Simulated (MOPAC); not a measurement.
## Frequency calculation, with input and output: C2H7ClSi2 (part 1 of 3)

The run: frequency calculation of C2H7ClSi2, SMILES C=C[SiH2][SiH2]Cl. Method and program: MNDO, closed shell (MOPAC 23.2.5).

The geometry was optimised with MNDO.

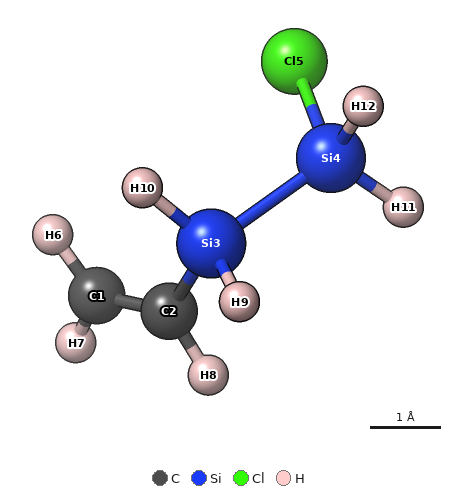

**Figure 1.** The structure (ball-and-stick view, seen at a tilt; atoms are numbered from 1 in the order of the input). Bond lengths as drawn: Cl–Si 2.11 Å, C–C 1.34 Å, C–H 1.09 to 1.10 Å, C–Si 1.76 Å, H–Si 1.37 to 1.38 Å and Si–Si 2.19 Å.

## Summary

```csv
quantity,value
outcome,converged
heat of formation,−19.85 kcal/mol
basis functions,27
zero-point energy,0.082215 hartree
"wavenumbers, lowest and highest",32 and 3418 cm⁻¹
hardware,"1 thread of Intel Xeon (Granite Rapids), 128 GiB of memory available, shared host"
peak memory,0.094 GiB
```

MOPAC's energies along a path are heats of formation.

## Input file (mol.mop)
```
MNDO FORCE THERMO(298,398,100) THREADS=1 AUX(PRECISION=6)
C2H7ClSi2 charge 0
C=C[SiH2][SiH2]Cl
C     -0.551099 +1     1.909905 +1     1.110556 +1
C     -0.445040 +1     0.577150 +1     1.147028 +1
Si     0.738434 +1    -0.462472 +1     0.355408 +1
Si     0.005078 +1    -1.410665 +1    -1.481014 +1
Cl    -0.455002 +1     0.056558 +1    -2.921942 +1
H      0.116135 +1     2.555206 +1     0.538412 +1
H     -1.320262 +1     2.463614 +1     1.650504 +1
H     -1.174927 +1     0.033707 +1     1.759719 +1
H      1.076758 +1    -1.484685 +1     1.221096 +1
H      1.891500 +1     0.239908 +1     0.073681 +1
H     -1.154623 +1    -2.126610 +1    -1.308543 +1
H      0.936323 +1    -2.225078 +1    -2.078100 +1
```

Run as:
```bash
mopac mol.mop
```

## What the program printed
```
MOPAC v23.2.5
MNDO CALCULATION RESULTS

 *  MNDO       - The MNDO Hamiltonian to be used
 *  FORCE      - FORCE CALCULATION SPECIFIED
 *  THREADS=1  - MULTI-THREADING NOT USED
 *  AUX        - OUTPUT AUXILIARY INFORMATION
 *  THERMO     - THERMODYNAMIC QUANTITIES TO BE CALCULATED
MNDO FORCE THERMO(298,398,100) THREADS=1 AUX(PRECISION=6)
 C2H7ClSi2 charge 0
 C=C[SiH2][SiH2]Cl
   ATOM   CHEMICAL          X               Y               Z
  NUMBER   SYMBOL      (ANGSTROMS)     (ANGSTROMS)     (ANGSTROMS)

     1       C         -0.55109900  *   1.90990500  *   1.11055600  *
     2       C         -0.44504000  *   0.57715000  *   1.14702800  *
     3      Si          0.73843400  *  -0.46247200  *   0.35540800  *
     4      Si          0.00507800  *  -1.41066500  *  -1.48101400  *
     5      Cl         -0.45500200  *   0.05655800  *  -2.92194200  *
     6       H          0.11613500  *   2.55520600  *   0.53841200  *
     7       H         -1.32026200  *   2.46361400  *   1.65050400  *
     8       H         -1.17492700  *   0.03370700  *   1.75971900  *
     9       H          1.07675800  *  -1.48468500  *   1.22109600  *
    10       H          1.89150000  *   0.23990800  *   0.07368100  *
    11       H         -1.15462300  *  -2.12661000  *  -1.30854300  *
    12       H          0.93632300  *  -2.22507800  *  -2.07810000  *

          CARTESIAN COORDINATES

    NO.       ATOM           X           Y           Z

     1         C         -0.5511      1.9099      1.1106
     2         C         -0.4450      0.5772      1.1470
     3        Si          0.7384     -0.4625      0.3554
     4        Si          0.0051     -1.4107     -1.4810
     5        Cl         -0.4550      0.0566     -2.9219
     6         H          0.1161      2.5552      0.5384
     7         H         -1.3203      2.4636      1.6505
     8         H         -1.1749      0.0337      1.7597
     9         H          1.0768     -1.4847      1.2211
    10         H          1.8915      0.2399      0.0737
    11         H         -1.1546     -2.1266     -1.3085
    12         H          0.9363     -2.2251     -2.0781

           Empirical Formula: C2 H7 Si2 Cl  =    12 atoms

      MOLECULAR POINT GROUP   :   C1

      RHF CALCULATION, NO. OF DOUBLY OCCUPIED LEVELS = 15

          HEAT OF FORMATION =     -19.849754 KCALS/MOLE

          CARTESIAN COORDINATE DERIVATIVES

   NUMBER  ATOM         X            Y            Z

     1       C     -0.001277    -0.000121    -0.000566
     2       C      0.001897    -0.001435     0.001785
     3      Si     -0.000368    -0.000062     0.002089
     4      Si     -0.000760     0.000189    -0.001444
     5      Cl      0.001335    -0.000860     0.001315
     6       H      0.000075    -0.000541     0.000588
     7       H      0.000011     0.000487    -0.000984
     8       H     -0.000720     0.002527    -0.000708
     9       H     -0.000925     0.000624    -0.001060
    10       H      0.001192    -0.000946    -0.000503
    11       H      0.000136     0.000575    -0.000211
    12       H     -0.000595    -0.000438    -0.000303

 DIPOLE           X         Y         Z       TOTAL
 POINT-CHG.     1.389    -0.797     2.753     3.185
 HYBRID        -0.198    -0.465    -0.342     0.610
 SUM            1.190    -1.262     2.411     2.970

          GRADIENT NORM =   0.00612

          MOLECULAR WEIGHT =  122.70

          ROTATIONAL CONSTANTS IN CM(-1)

          A =    0.11861112   B =    0.04606693   C =    0.03581456

           PRINCIPAL MOMENTS OF INERTIA IN UNITS OF 10**(-40)*GRAM-CM**2

          A =      236.0045   B =      607.6539   C =      781.6026

          ORIENTATION OF MOLECULE IN FORCE CALCULATION

    NO.       ATOM         X         Y         Z

     1          C      -2.0614   -1.4821    1.4301
     2          C      -0.7239   -1.4821    1.4301
     3         Si       0.3843   -0.1110    1.4301
     4         Si       1.2209    0.3591   -0.5418
     5         Cl      -0.3169    0.9244   -1.8670
     6          H      -2.6671   -0.5755    1.4148
     7          H      -2.6594   -2.3942    1.4420
     8          H      -0.2236   -2.4582    1.4476
     9          H       1.4534   -0.4077    2.2534
    10          H      -0.2318    1.0124    1.9407
    11          H       1.8471   -0.7048   -1.1446
    12          H       2.0900    1.4226   -0.5209

    FIRST DERIVATIVES WILL BE USED IN THE CALCULATION OF SECOND DERIVATIVES

          ESTIMATED TIME TO COMPLETE CALCULATION =        0.28 SECONDS

    FOR POINT-GROUP C1   THERE ARE   1 UNIQUE SYMMETRY FUNCTIONS.

 STEP:   1 TIME =     0.00 SECS, INTEGRAL =      0.00 TIME LEFT: 172800.00
 STEP:   2 TIME =     0.00 SECS, INTEGRAL =      0.00 TIME LEFT: 172800.00
 STEP:   3 TIME =     0.00 SECS, INTEGRAL =      0.01 TIME LEFT: 172799.99
 STEP:   4 TIME =     0.00 SECS, INTEGRAL =      0.01 TIME LEFT: 172799.99
 STEP:   5 TIME =     0.00 SECS, INTEGRAL =      0.01 TIME LEFT: 172799.99
 STEP:   6 TIME =     0.00 SECS, INTEGRAL =      0.01 TIME LEFT: 172799.99
 STEP:   7 TIME =     0.00 SECS, INTEGRAL =      0.02 TIME LEFT: 172799.98
 STEP:   8 TIME =     0.00 SECS, INTEGRAL =      0.02 TIME LEFT: 172799.98
 STEP:   9 TIME =     0.00 SECS, INTEGRAL =      0.02 TIME LEFT: 172799.98
 STEP:  10 TIME =     0.00 SECS, INTEGRAL =      0.02 TIME LEFT: 172799.98
 STEP:  11 TIME =     0.00 SECS, INTEGRAL =      0.02 TIME LEFT: 172799.98
 STEP:  12 TIME =     0.00 SECS, INTEGRAL =      0.03 TIME LEFT: 172799.97
 STEP:  13 TIME =     0.00 SECS, INTEGRAL =      0.03 TIME LEFT: 172799.97
 STEP:  14 TIME =     0.00 SECS, INTEGRAL =      0.03 TIME LEFT: 172799.97
 STEP:  15 TIME =     0.00 SECS, INTEGRAL =      0.03 TIME LEFT: 172799.97
 STEP:  16 TIME =     0.00 SECS, INTEGRAL =      0.04 TIME LEFT: 172799.96
 STEP:  17 TIME =     0.00 SECS, INTEGRAL =      0.04 TIME LEFT: 172799.96
 STEP:  18 TIME =     0.00 SECS, INTEGRAL =      0.04 TIME LEFT: 172799.96
 STEP:  19 TIME =     0.00 SECS, INTEGRAL =      0.04 TIME LEFT: 172799.96
 STEP:  20 TIME =     0.00 SECS, INTEGRAL =      0.04 TIME LEFT: 172799.96
 STEP:  21 TIME =     0.00 SECS, INTEGRAL =      0.04 TIME LEFT: 172799.96
 STEP:  22 TIME =     0.00 SECS, INTEGRAL =      0.05 TIME LEFT: 172799.95
 STEP:  23 TIME =     0.00 SECS, INTEGRAL =      0.05 TIME LEFT: 172799.95
 STEP:  24 TIME =     0.00 SECS, INTEGRAL =      0.05 TIME LEFT: 172799.95
 STEP:  25 TIME =     0.00 SECS, INTEGRAL =      0.05 TIME LEFT: 172799.95
 STEP:  26 TIME =     0.00 SECS, INTEGRAL =      0.05 TIME LEFT: 172799.95
 STEP:  27 TIME =     0.00 SECS, INTEGRAL =      0.05 TIME LEFT: 172799.95
 STEP:  28 TIME =     0.00 SECS, INTEGRAL =      0.06 TIME LEFT: 172799.94
 STEP:  29 TIME =     0.00 SECS, INTEGRAL =      0.06 TIME LEFT: 172799.94
 STEP:  30 TIME =     0.00 SECS, INTEGRAL =      0.06 TIME LEFT: 172799.94
 STEP:  31 TIME =     0.00 SECS, INTEGRAL =      0.06 TIME LEFT: 172799.94
 STEP:  32 TIME =     0.00 SECS, INTEGRAL =      0.07 TIME LEFT: 172799.93
 STEP:  33 TIME =     0.00 SECS, INTEGRAL =      0.07 TIME LEFT: 172799.93
 STEP:  34 TIME =     0.00 SECS, INTEGRAL =      0.07 TIME LEFT: 172799.93
 STEP:  35 TIME =     0.00 SECS, INTEGRAL =      0.07 TIME LEFT: 172799.93
 STEP:  36 TIME =     0.00 SECS, INTEGRAL =      0.07 TIME LEFT: 172799.93

(To convert to Hartree/Bohr^2, multiply by (10^(-21) x N x a0^2)/(4.184 x 627.51) =  0.0642)

           FORCE MATRIX IN MILLIDYNES/ANGSTROM

                  C  1       C  2      Si  3      Si  4      Cl  5       H  6
 ------------------------------------------------------------------------------
     C    1  18.033702
     C    2   9.991403  16.271129
    Si    3   0.541257   3.285982   8.375931
    Si    4   0.017686   0.115576   1.495817   7.212435
    Cl    5   0.008438   0.029533   0.114141   2.536362   2.869738
     H    6   5.756048   0.667388   0.044726   0.004880   0.002033   6.468785
     H    7   5.744986   0.731644   0.091323   0.007090   0.002579   0.583475
     H    8   0.780495   5.610016   0.419049   0.008026   0.002216   0.158805
     H    9   0.020097   0.282328   3.001389   0.103690   0.022565   0.003867
     H   10   0.015381   0.257919   3.029680   0.106998   0.014828   0.007418
     H   11   0.003838   0.017720   0.091781   3.078996   0.223142   0.001266
     H   12   0.004195   0.027793   0.089904   3.079077   0.223538   0.001372

                  H  7       H  8       H  9       H 10       H 11       H 12
 ------------------------------------------------------------------------------
     H    7   6.457135
     H    8   0.094921   6.282765
     H    9   0.011445   0.014062   3.183760
     H   10   0.007392   0.023637   0.228745   3.208315
     H   11   0.000809   0.001479   0.012773   0.021693   3.220544
     H   12   0.001292   0.001183   0.013083   0.012194   0.228631   3.221362

          HEAT OF FORMATION =     -19.849754 KCALS/MOLE

          ZERO POINT ENERGY      51.591 KCAL/MOL

           NORMAL COORDINATE ANALYSIS (Total motion = 1 Angstrom)

   Root No.       1         2         3         4         5         6         7         8

                 1 A       2 A       3 A       4 A       5 A       6 A       7 A       8 A

                  31.7      56.8     115.8     173.3     308.6     409.4     436.3     480.9

           1    0.0155   -0.0187    0.0004    0.0250    0.0461   -0.0133   -0.0037    0.0155
           2   -0.0611   -0.0059   -0.0066    0.0094    0.0641    0.0000   -0.0049    0.0079
           3    0.0488    0.1030    0.0037   -0.0165    0.0009   -0.0055   -0.0022   -0.0026
           4    0.0154   -0.0187    0.0003    0.0245    0.0457   -0.0116   -0.0037    0.0141
           5   -0.0134   -0.0145    0.0201    0.0125   -0.0585   -0.0227    0.0237   -0.0172
           6    0.0340   -0.0352   -0.0814   -0.0613   -0.0037    0.0256    0.0001    0.0128
           7   -0.0321   -0.0109   -0.0238    0.0172   -0.0241   -0.0092    0.0165   -0.0348
           8    0.0252   -0.0208    0.0398    0.0170   -0.0104   -0.0136    0.0028    0.0169
           9   -0.0074   -0.0118   -0.0279    0.0484   -0.0132    0.0677   -0.0039    0.0091
          10   -0.0090    0.0044    0.0443   -0.0405   -0.0116    0.0527   -0.0137    0.0092
          11   -0.0439    0.0330   -0.0210   -0.0254   -0.0033    0.0069   -0.0305   -0.0142
          12   -0.0142    0.0074   -0.0088    0.0155    0.0125   -0.0476    0.0020   -0.0203
          13    0.0236    0.0194   -0.0154    0.0010    0.0005   -0.0224    0.0010    0.0037
          14    0.0464   -0.0036   -0.0202    0.0026    0.0007    0.0090    0.0059    0.0005
          15   -0.0133   -0.0251    0.0617   -0.0229    0.0011   -0.0194    0.0011    0.0049
          16   -0.0171   -0.0144   -0.0192    0.0229    0.1421    0.0053   -0.0297    0.0431
          17   -0.0831   -0.0006   -0.0177    0.0105    0.1295    0.0142   -0.0224    0.0279
          18    0.0356    0.2473    0.1262    0.1269   -0.0073    0.0795    0.0202    0.0340
          19    0.0482   -0.0236    0.0198    0.0269   -0.0523   -0.0335    0.0233   -0.0122
          20   -0.0822   -0.0030   -0.0201    0.0069    0.1303    0.0119   -0.0235    0.0264
          21    0.0757    0.0824   -0.0426   -0.1200    0.0127   -0.1208   -0.0268   -0.0551
          22    0.0501   -0.0232    0.0201    0.0287   -0.0015   -0.0254    0.0056    0.0146
          23    0.0046   -0.0193    0.0279    0.0121   -0.0770   -0.0301    0.0266   -0.0153
          24    0.0505   -0.1769   -0.2035   -0.2068    0.0039   -0.0429   -0.0154   -0.0119
          25   -0.0381   -0.0130   -0.0683    0.0129   -0.0517   -0.0809   -0.0334    0.1026
          26    0.0970   -0.0459    0.0694   -0.0160    0.1165    0.0732    0.0441   -0.0866
          27    0.0264   -0.0178    0.0407    0.0406    0.0667    0.1865    0.0742   -0.2026
          28   -0.0789   -0.0036   -0.0668    0.0140   -0.1393   -0.0855   -0.0010    0.0477
          29    0.0275   -0.0280    0.0419   -0.0027   -0.0286    0.0107    0.0452   -0.0488
          30   -0.0696    0.0131   -0.0854    0.0855   -0.1074   -0.0791   -0.1166    0.2452
          31   -0.0789    0.0552    0.0102   -0.0851    0.0102    0.0635    0.1960    0.1005
          32   -0.0882    0.0619   -0.0393   -0.0682    0.0132    0.0360    0.1601    0.0640
          33   -0.0087    0.0091   -0.0109    0.0433    0.0064   -0.0849   -0.1111   -0.0599
          34    0.0594   -0.0329    0.0635    0.0031   -0.0251    0.0274   -0.1850   -0.0658
          35   -0.0995    0.0629   -0.0365   -0.0599    0.0073    0.0265    0.1091    0.0470
          36   -0.0246    0.0410   -0.0482   -0.0186    0.0406   -0.0556    0.2132    0.0675

   Root No.       9        10        11        12        13        14        15        16

                 9 A      10 A      11 A      12 A      13 A      14 A      15 A      16 A

                 521.2     557.2     676.6     729.3     775.9     823.6     840.9     940.4

           1    0.0053    0.0073   -0.0062   -0.0335    0.0368   -0.0011   -0.0064   -0.0011
           2    0.0021    0.0014   -0.0020   -0.0070    0.0328   -0.0009   -0.0040   -0.0010
           3    0.0144   -0.0059   -0.0001    0.0002    0.0004    0.0005    0.0018    0.0004
           4    0.0045    0.0060   -0.0045   -0.0226    0.0252   -0.0012   -0.0045   -0.0004
           5    0.0015    0.0082   -0.0065   -0.0186    0.0966   -0.0018   -0.0095   -0.0012
           6   -0.0649    0.0306    0.0007   -0.0095    0.0041    0.0041    0.0094   -0.0018
           7   -0.0039   -0.0025    0.0055    0.0291   -0.0261    0.0080    0.0165    0.0022
           8    0.0046    0.0012    0.0002    0.0107   -0.0492    0.0047    0.0173    0.0026
           9    0.0200   -0.0331   -0.0022    0.0025   -0.0004   -0.0054   -0.0203   -0.0003
          10    0.0178    0.0690   -0.0015    0.0028    0.0018   -0.0059    0.0018   -0.0230
          11   -0.0117   -0.0308   -0.0147   -0.0023    0.0005    0.0080   -0.0046   -0.0004
          12    0.0051    0.0881   -0.0034    0.0032   -0.0036   -0.0277    0.0079    0.0097
          13   -0.0142   -0.0651    0.0010   -0.0017    0.0005   -0.0040    0.0007   -0.0001
          14    0.0061    0.0226    0.0115   -0.0003   -0.0000   -0.0005    0.0002    0.0001
          15   -0.0118   -0.0532    0.0031   -0.0011    0.0005    0.0031   -0.0014   -0.0002
          16    0.0049    0.0023   -0.0022   -0.0332   -0.1059    0.0009    0.0073    0.0029
          17   -0.0021   -0.0002    0.0009   -0.0073   -0.0682    0.0008    0.0066    0.0023
          18   -0.2116    0.0987    0.0040   -0.0196    0.0158    0.0188    0.0543    0.0134
          19    0.0062    0.0140   -0.0117   -0.0427    0.1935   -0.0049   -0.0242   -0.0057
          20    0.0055   -0.0049    0.0015   -0.0015   -0.0754    0.0014    0.0072    0.0021
          21    0.3203   -0.1488   -0.0050    0.0319   -0.0197   -0.0227   -0.0643   -0.0086
          22    0.0066    0.0121   -0.0100   -0.0536    0.0387   -0.0006   -0.0060   -0.0013
          23    0.0049    0.0102   -0.0090   -0.0337    0.0967   -0.0009   -0.0080   -0.0010
          24    0.0609   -0.0168    0.0015   -0.0174    0.0152    0.0240    0.0739    0.0249
          25   -0.0460    0.0485    0.0156    0.1894    0.0079   -0.0721   -0.1646   -0.0037
          26   -0.0664   -0.0209    0.0356    0.2969    0.0374   -0.0509   -0.1170   -0.0291
          27    0.0502   -0.1029   -0.0033   -0.1104   -0.0115    0.0822    0.1730   -0.0088
          28   -0.0138    0.0614   -0.0223   -0.2261   -0.2112   -0.0435   -0.1216   -0.0288
          29   -0.0280    0.0199   -0.0180   -0.1617   -0.1723   -0.0539   -0.1499   -0.0136
          30    0.0786    0.0006    0.0046    0.0797    0.0596    0.0697    0.1903   -0.0062
          31    0.0499    0.0573    0.2298   -0.0096    0.0012    0.1152   -0.0476    0.3483
          32    0.0169   -0.0440   -0.0785    0.0055   -0.0043   -0.0987    0.0256    0.2436
          33   -0.0082    0.1110    0.3548   -0.0231    0.0028    0.2905   -0.0926   -0.0551
          34   -0.0118    0.0812   -0.2182    0.0172    0.0000    0.1159   -0.0475    0.2914
          35    0.0114   -0.0483    0.1714   -0.0153    0.0021   -0.1000    0.0358   -0.2418
          36    0.0257    0.1007   -0.3201    0.0499   -0.0252    0.2989   -0.0713   -0.1963

   Root No.      17        18        19        20        21        22        23        24

                17 A      18 A      19 A      20 A      21 A      22 A      23 A      24 A

                 956.6     993.2    1041.0    1133.6    1292.1    1461.5    1785.6    2334.4
```

The MOPAC run behind this (12 atoms in its input) took 0.1 s on one thread of Intel Xeon 6975P-C (Granite Rapids). The machine was shared, so the time is rough.
